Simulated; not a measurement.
## K3As (model cell, started as anti-ReO3 type): the cell at rest

Wanted: the relaxed cell of K3As (model cell, started as anti-ReO3 type).

Method: DFT PBEsol, scalar-relativistic, plane waves, PAW.

The structure was built from a prototype and need not be the compound's stable phase.

**1. The starting structure**

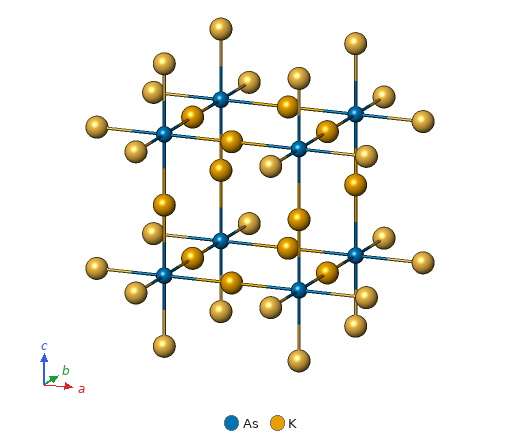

The starting structure, seen slightly off an axis (arsenic blue, potassium orange). Some periodic images of atoms are drawn too.

As a file:

```cif
data_structure
_symmetry_space_group_name_H-M 'Pm-3m'
_symmetry_Int_Tables_number 221
_cell_length_a 6.1740
_cell_length_b 6.1740
_cell_length_c 6.1740
_cell_angle_alpha 90.000
_cell_angle_beta 90.000
_cell_angle_gamma 90.000
_cell_volume 235.34
loop_
_atom_site_label
_atom_site_type_symbol
_atom_site_symmetry_multiplicity
_atom_site_Wyckoff_symbol
_atom_site_fract_x
_atom_site_fract_y
_atom_site_fract_z
_atom_site_occupancy
As1 As 1 a 0.00000 0.00000 0.00000 1
K1 K 3 d 0.50000 0.00000 0.00000 1
```

**2. A coarse first look**

First a cheap look: the gap decides the mesh and the occupations, the pressure tells how far the cell has to move.

The input, input.yaml:

```yaml
crystal:
  lattice:
    - [6.174, 0.0, 0.0]
    - [0.0, 6.174, 0.0]
    - [0.0, 0.0, 6.174]
  atoms:
    - { symbol: As, position: [0.0, 0.0, 0.0] }
    - { symbol: K, position: [0.5, 0.0, 0.0] }
    - { symbol: K, position: [0.0, 0.5, 0.0] }
    - { symbol: K, position: [0.0, 0.0, 0.5] }
kpoints:
  mp_grid: { grid: [4, 4, 4] }
hamiltonian:
  xc: pbesol
scf:
  occupations: { method: gaussian, width: 0.1 }
output:
  forces: true
  stress: true
  eigenvalues: true
```

On the command line:

```
$ dft run input.yaml --threads 4 --pin off --max-ram 7168MiB --backend cpu --events-out ev --progress --plain --runs-dir out
```

Numbers of over 12 decimals in the logs are rounded to 6 here.

The log of the run:

```text
Engine: dft, x86_64-unknown-linux-gnu
Pseudopotentials: kind: paw
Pseudopotential: As, paw, valence charge 15, recommended cutoff 420 eV (normal), As.paw
Pseudopotential: K, paw, valence charge 9, recommended cutoff 420 eV (normal), K.paw
Functional definition: PBEsol
  exchange = pbesol_x
  correlation = pbesol_c
Crystal: 4 atoms, lattice volume = 235.342 Å³
[...]
k-point 0: bands = [... 17 lower, -6.8123, 1.5092, 1.9067, 1.9067, 1.9067, 4.4125, 4.4125, 5.3868, ... 1 higher]
  k-point 1: bands = [... 17 lower, -6.7278, 1.1390, 1.8781, 1.8781, 2.1420, 4.0115, 4.6941, 5.1042, ... 1 higher]
  k-point 2: bands = [... 17 lower, -6.6406, 0.7975, 1.8499, 1.8499, 2.7957, 3.0706, 4.9459, 4.9459, ... 1 higher]
  k-point 9: bands = [... 17 lower, -6.3086, 0.9152, 0.9152, 0.9152, 3.5769, 3.9273, 3.9273, 3.9273, ... 1 higher]
[key lines of the parts left out:]
SCF converged after 7 iterations
Free energy (F): -9361.753315 eV
Fermi energy:    1.999775 eV
P = ⅓ Tr σ = 1.3062 GPa (13.062 kbar)
```

Elapsed: 0.5 s, on 4 threads of AMD EPYC 9R45 (Zen 5), shared host; peak memory 0.55 GiB.

Numbers from this step:

* pressure: 1.306 GPa
* volume per atom: 58.84 Å³
* gap on the k-mesh: 0 eV

The coarse mesh shows no gap and a pressure of 1.3 GPa.

**3. Relaxation**

Harmonic phonons are second derivatives at a point where the forces vanish, and they are wanted at zero stress, so atoms and cell are relaxed first.

input.yaml, as its differences from that of step 2:

```diff
@@ -11,3 +11,3 @@
 kpoints:
-  mp_grid: { grid: [4, 4, 4] }
+  mp_grid: { grid: [6, 6, 6] }
 hamiltonian:
@@ -20 +20,6 @@
   eigenvalues: true
+relax:
+  adjacent_minimum: "off"
+  f_tol: 0.005
+  max_steps: 80
+  cell: { stress_tol: 0.05 }
```

The log of the run:

```text
[...]
Crystal: 4 atoms, lattice volume = 235.342 Å³
Basis set: ecut = 420 eV, 4625 PW (Γ), exchange–correlation on 90×90×90 points (8 copies of the dense FFT grid, shifted against one another)
Bands: 26, of which v1, the nominal top of the filled ones, is band 21 counted from 1 (20 counted from 0)
Symmetry: 48 space group operations
[...]
k-points: 20 of 216
[...]
SCF iter   1: F=—  HF=-9361.783433 eV  |F-HF|=—  |Δ(HF+E_count)|=         —  Δρ=3.21e-3  dr2=9.71e-2  ethr=1.77e-3  ⟨swp⟩=7.2  Hψ=2603  notcnv=0
[...]
SCF iter   7: F=-9361.766969 eV  HF=-9361.766969 eV  |F-HF|=1.37e-8  |Δ(HF+E_count)|=   8.85e-7  Δρ=2.28e-6  dr2=1.71e-8  ethr=2.38e-10  ⟨swp⟩=6.5  Hψ=2136  notcnv=0
SCF 1 converged in 7 iterations: F = -9361.766969 eV  dr2 = 1.71e-8
[...]
relax step   1: F+E_penalty+E_count = -9361.76696948 eV  Δ(F+E_penalty+E_count) = +0.000e0 eV  max|allowed force component| = 9.499e-30 eV/Å  Δτ_max = 0.0000 Å  P = +1.280 GPa  Ω = 235.342 Å³  (7 SCF iters, dr2 threshold 1.00e-7 eV, accepted)
Crystal: 4 atoms, lattice volume = 248.067 Å³
Basis set: ecut = 420 eV, 4945 PW (Γ), exchange–correlation on 90×90×90 points (8 copies of the dense FFT grid, shifted against one another)
[...]
iter 1 solved again at ethr=1.22e-5 eV; its pass at ethr=3.10e-3 eV (dr2=5.14e-3 eV) is discarded
[...]
SCF iter   7: F=-9361.842725 eV  HF=-9361.842725 eV  |F-HF|=4.71e-8  |Δ(HF+E_count)|=   8.31e-7  Δρ=2.03e-6  dr2=1.90e-8  ethr=9.52e-10  ⟨swp⟩=6.4  Hψ=2087  notcnv=0
SCF 2 converged in 7 iterations: F = -9361.842725 eV  dr2 = 1.90e-8
relax step   2: F+E_penalty+E_count = -9361.84272496 eV  Δ(F+E_penalty+E_count) = -7.576e-2 eV  max|allowed force component| = 7.889e-31 eV/Å  Δτ_max = 0.0000 Å  P = +0.658 GPa  Ω = 248.067 Å³  energy of the carried Pulay correction = -1.749e-4 eV  (7 SCF iters, dr2 threshold 4.00e-7 eV, accepted)
Crystal: 4 atoms, lattice volume = 263.105 Å³
Basis set: ecut = 420 eV, 5137 PW (Γ), exchange–correlation on 90×90×90 points (8 copies of the dense FFT grid, shifted against one another)
[...]
SCF iter   7: F=-9361.876680 eV  HF=-9361.876680 eV  |F-HF|=8.08e-8  |Δ(HF+E_count)|=   9.40e-7  Δρ=2.30e-6  dr2=2.79e-8  ethr=9.52e-10  ⟨swp⟩=7.0  Hψ=2454  notcnv=0
SCF 3 converged in 7 iterations: F = -9361.876680 eV  dr2 = 2.79e-8
relax step   3: F+E_penalty+E_count = -9361.87668025 eV  Δ(F+E_penalty+E_count) = -3.396e-2 eV  max|allowed force component| = 6.486e-30 eV/Å  Δτ_max = 0.0000 Å  P = +0.097 GPa  Ω = 263.105 Å³  energy of the carried Pulay correction = -3.702e-4 eV  (7 SCF iters, dr2 threshold 4.00e-7 eV, accepted)
[...]
relax step   4: F+E_penalty+E_count = -9361.87756466 eV  Δ(F+E_penalty+E_count) = -8.844e-4 eV  max|allowed force component| = 3.911e-30 eV/Å  Δτ_max = 0.0000 Å  P = +0.002 GPa  Ω = 266.123 Å³  energy of the carried Pulay correction = -4.079e-4 eV  (6 SCF iters, dr2 threshold 2.33e-8 eV, accepted)
[...]
SCF iter   8: F=-9361.878295 eV  HF=-9361.878295 eV  |F-HF|=0.00e0  |Δ(HF+E_count)|=  7.28e-12  Δρ=2.46e-8  dr2=1.09e-11  ethr=1.00e-12  ⟨swp⟩=4.5  Hψ=1490  notcnv=0
SCF 5 converged in 8 iterations: F = -9361.878295 eV  dr2 = 1.09e-11
relax step   5: F+E_penalty+E_count = -9361.87829541 eV  Δ(F+E_penalty+E_count) = -7.307e-4 eV  max|allowed force component| = 4.704e-30 eV/Å  Δτ_max = 0.0000 Å  P = +0.007 GPa  Ω = 266.123 Å³  stress off target by 6.94e-3 GPa  SCF on the basis re-selected at this cell (its energy is not comparable with the rows above)  (8 SCF iters)
basis re-selected at this cell: Δ(F+E_penalty+E_count) = -7.307e-4 eV, ΔP = +0.005 GPa vs the last step (what re-selecting the basis moved, of the pressure what is left beyond the Pulay correction that the steps carried, after the strain that the cell walked since its last selection, with what the two solves' SCF thresholds leave and, on support functions, any second-order correction that the steps lacked; it is no m [...]
SCF converged after 8 iterations
Free energy (F): -9361.878295 eV
[...]
Internal energy: -9361.873472 eV  (E = F + TS)
E sigma→0 (E₀):  -9361.875883 eV
Entropy (-TS):   -0.004824 eV (-1.206 meV/atom)
Fermi energy:    1.418500 eV
[...]
--- Stress (GPa, compression-positive) ---
        0.006939      -0.000000       0.000000
       -0.000000       0.006939       0.000000
        0.000000       0.000000       0.006939
  P = ⅓ Tr σ = 0.0069 GPa (0.069 kbar)
--- Band table (eV; the first three rows and the last of 20) ---
  k-point 0: bands = [... 17 lower, -7.2424, 1.0540, 1.3062, 1.3062, 1.3062, 3.7972, 3.7972, 4.8629, ... 1 higher]
  k-point 1: bands = [... 17 lower, -7.2159, 0.8325, 1.2982, 1.2982, 1.4702, 3.6460, 3.9157, 4.6422, ... 1 higher]
  k-point 2: bands = [... 17 lower, -7.1619, 0.5086, 1.2823, 1.2823, 1.8189, 3.0755, 4.2367, 4.4188, ... 1 higher]
  k-point 19: bands = [... 17 lower, -6.9228, 0.5066, 0.5066, 0.5066, 3.1246, 3.2913, 3.2913, 3.2913, ... 1 higher]
--- Relaxed structure (4 steps of the walk, 4 accepted, 1 SCFs on fresh bases) ---
  F+E_penalty+E_count = -9361.87829541 eV   max|allowed force component| = 4.704e-30 eV/Å   (the final SCF, on the basis selected at the relaxed cell)
  cell:  # Å, volume = 266.1230 Å³
    - [6.432219, 0, 0]
    - [0, 6.432219, 0.0]
    - [0, 0.0, 6.432219]
  atoms:
    - { symbol: As, position: [0, 0, 0] }
    - { symbol: K, position: [0.5, 0, 0] }
    - { symbol: K, position: [0, 0.5, 0] }
    - { symbol: K, position: [0, 0, 0.5] }
```

Run time: 3.4 s. Hardware: 4 threads; peak memory 0.68 GiB; 12 s of CPU time.

Relaxation path:

```
step  energy less that of the first step (eV)  largest force component (eV/Å)  pressure (GPa)  volume (Å³)
   1                                   0.0000                          0.0000            1.28       235.34
   2                                  -0.0758                          0.0000            0.66       248.07
   3                                  -0.1097                          0.0000            0.10       263.10
   4                                  -0.1106                          0.0000            0.00       266.12
  5*                                  -0.1113                          0.0000            0.01       266.12
```

Relaxation steps marked * repeat the geometry before them on a plane-wave basis chosen anew for their cell, so energy and pressure can jump there.

The run keeps the 48 symmetry operations that it works with, so distortions that break them were not tested.

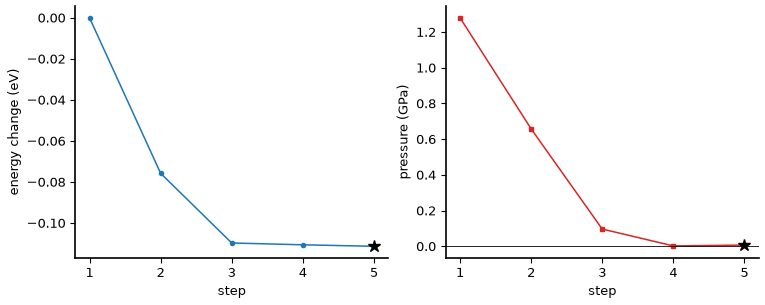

Energy and pressure along the relaxation. Stars mark steps on a basis chosen anew.

```csv
"conventional cell, symmetrised",before,after,change
a (Å),6.174,6.432,+4.2 %
b (Å),6.174,6.432,+4.2 %
c (Å),6.174,6.432,+4.2 %
volume (Å³/atom),58.84,66.53,+13.1 %
```

The relaxed structure:

```xyz
4
Lattice="6.4322 0.0000 0.0000 0.0000 6.4322 0.0000 0.0000 0.0000 6.4322" Properties=species:S:1:pos:R:3 pbc="T T T"
As    0.0000    0.0000    0.0000
K     3.2161    0.0000    0.0000
K     0.0000    3.2161    0.0000
K     0.0000    0.0000    3.2161
```

This step gave:

```
pressure        : 0.006939 GPa
volume per atom : 66.53 Å³
```

In this step the volume went from 58.84 to 66.53 Å³/atom.

**4. Relaxation**

The relaxation is repeated from its end on the same settings, as a check that it has come to rest.

input.yaml, the sections that differ from step 3:

```yaml
crystal:
  lattice:
    - [6.4322185243, 0.0, 0.0]
    - [0.0, 6.4322185243, 0.0]
    - [0.0, 0.0, 6.4322185243]
  atoms:
    - { symbol: As, position: [0.0, 0.0, 0.0] }
    - { symbol: K, position: [0.5, 0.0, 0.0] }
    - { symbol: K, position: [0.0, 0.5, 0.0] }
    - { symbol: K, position: [0.0, 0.0, 0.5] }
output:
  forces: true
  stress: true
  eigenvalues: true
  write_density: true
  write_potential: true
  elf: true
  volumetric_format: npy
# kpoints, hamiltonian, scf, relax: as in step 3
```

The log of the run:

```text
[...]
Crystal: 4 atoms, lattice volume = 266.123 Å³
Basis set: ecut = 420 eV, 5185 PW (Γ), exchange–correlation on 90×90×90 points (8 copies of the dense FFT grid, shifted against one another)
Bands: 26, of which v1, the nominal top of the filled ones, is band 21 counted from 1 (20 counted from 0)
Symmetry: 48 space group operations
[...]
k-points: 20 of 216
[...]
--- Relaxed structure (1 steps of the walk, 1 accepted, 1 SCFs on fresh bases) ---
[...]
cell:  # Å, volume = 266.1230 Å³
    - [6.4322185243, 0.0, 0.0]
    - [0.0, 6.4322185243, 0.0]
    - [0.0, 0.0, 6.4322185243]
  atoms:
    - { symbol: As, position: [0.0, 0.0, 0.0] }
    - { symbol: K, position: [0.5, 0.0, 0.0] }
    - { symbol: K, position: [0.0, 0.5, 0.0] }
    - { symbol: K, position: [0.0, 0.0, 0.5] }
[key lines of the parts left out:]
SCF converged after 5 iterations
Free energy (F): -9361.878295 eV
Fermi energy:    1.418500 eV
P = ⅓ Tr σ = 0.0069 GPa (0.069 kbar)
```

It took 1.6 s on 4 threads; peak memory 0.68 GiB.

Little changed from the start: no atom moved by 0.005 Å and no cell edge by 0.1 %.

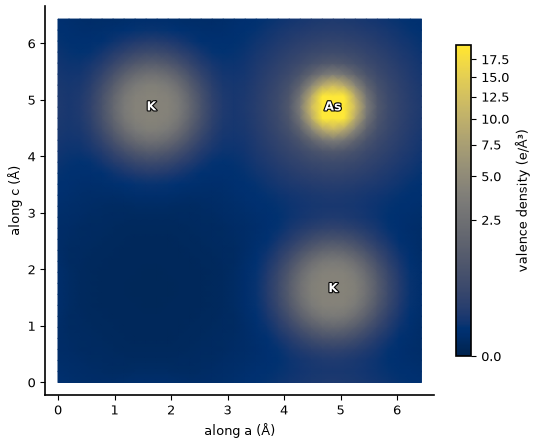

Valence density in the ac plane at fractional y = 0.000, with atoms of As and K within 0.2 Å of it. It is the smooth field of the valence electrons, not physical close to the nuclei. The map starts off the cell's origin, so that atoms lie inside it. The colour scale is stretched toward low values.

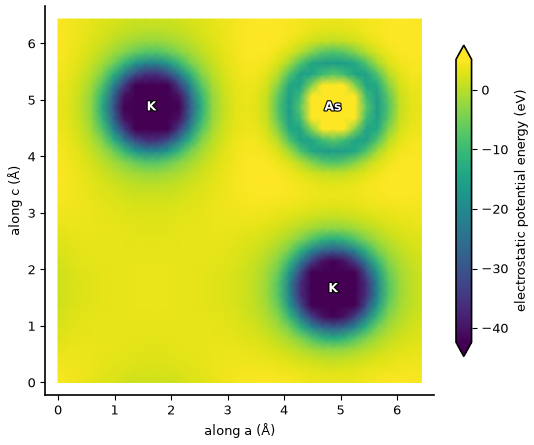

Electrostatic potential energy in the ac plane at fractional y = 0.000, with atoms of As and K within 0.2 Å of it. With pseudopotentials it is smooth inside the atoms' cores, unlike the true potential. The map starts off the cell's origin, so that atoms lie inside it.

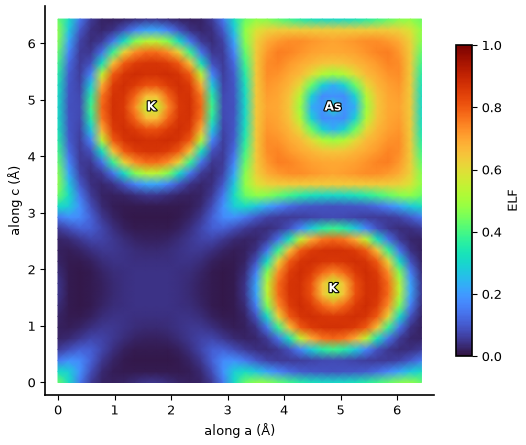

ELF in the ac plane at fractional y = 0.000, with atoms of As and K within 0.2 Å of it. It is the smooth field of the valence electrons, not physical close to the nuclei. The map starts off the cell's origin, so that atoms lie inside it.

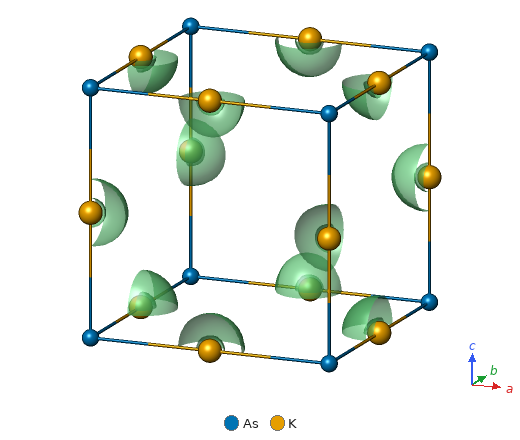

Surface of ELF = 0.8.

In this step the volume went from 66.53 to 66.53 Å³/atom.

**5. Tight relaxation**

Phonons need a cell at rest on their own settings, so the relaxation is repeated with tight tolerances on forces and stress on the k mesh and occupations of the first response run.

input.yaml, the sections that differ from step 4:

```yaml
scf:
  occupations: { method: methfessel_paxton, width: 0.15 }
output:
  forces: true
  stress: true
  eigenvalues: true
relax:
  adjacent_minimum: "off"
  f_tol: 0.001
  max_steps: 60
  cell: { stress_tol: 0.01 }
# crystal, kpoints, hamiltonian: as in step 4
```

The log of the run:

```text
[...]
Crystal: 4 atoms, lattice volume = 266.123 Å³
Basis set: ecut = 420 eV, 5185 PW (Γ), exchange–correlation on 90×90×90 points (8 copies of the dense FFT grid, shifted against one another)
Bands: 26, of which v1, the nominal top of the filled ones, is band 21 counted from 1 (20 counted from 0)
Symmetry: 48 space group operations
[...]
k-points: 20 of 216
[...]
--- Relaxed structure (1 steps of the walk, 1 accepted, 1 SCFs on fresh bases) ---
[...]
cell:  # Å, volume = 266.1230 Å³
    - [6.4322185243, 0.0, 0.0]
    - [0.0, 6.4322185243, 0.0]
    - [0.0, 0.0, 6.4322185243]
  atoms:
    - { symbol: As, position: [0.0, 0.0, 0.0] }
    - { symbol: K, position: [0.5, 0.0, 0.0] }
    - { symbol: K, position: [0.0, 0.5, 0.0] }
    - { symbol: K, position: [0.0, 0.0, 0.5] }
[key lines of the parts left out:]
SCF converged after 5 iterations
Free energy (F): -9361.872645 eV
Fermi energy:    1.394270 eV
P = ⅓ Tr σ = 0.0063 GPa (0.063 kbar)
```

The job ended after 1.6 s (4 threads; peak memory 0.67 GiB).

Little changed from the start: no atom moved by 0.005 Å and no cell edge by 0.1 %.

Numbers from this step:

| Quantity | Value |
| --- | --- |
| pressure | 0.006254 GPa |

The forces vanish by symmetry and the pressure is 0.006 GPa, within the tolerances set. The cell now holds 66.53 Å³/atom.

**6. What came out**

```
space group after relaxation (within 0.01 Å) : Pm-3m
lattice constant a                           : 6.432 Å
lattice constant b                           : 6.432 Å
lattice constant c                           : 6.432 Å
volume per atom                              : 66.5 Å³
```

What this shows: The forces vanish by symmetry and the pressure is 0.006 GPa, within the tolerances set. The cell now holds 66.53 Å³/atom. The relaxation keeps the symmetry of its start, so it says nothing on stability against lower symmetry. The starting cell was built on a prototype and not taken from a measurement, so the phase need not exist.

[Logs are printed without paths, hosts, clocks, repeated set-up lines and the standing remarks that a program may print on its own settings, such as how far it seeks lower states.]

[Hosts, paths, dates, database ids (printed as entryN), source tags and the programs' standing remarks are cut or masked in the printed files.]
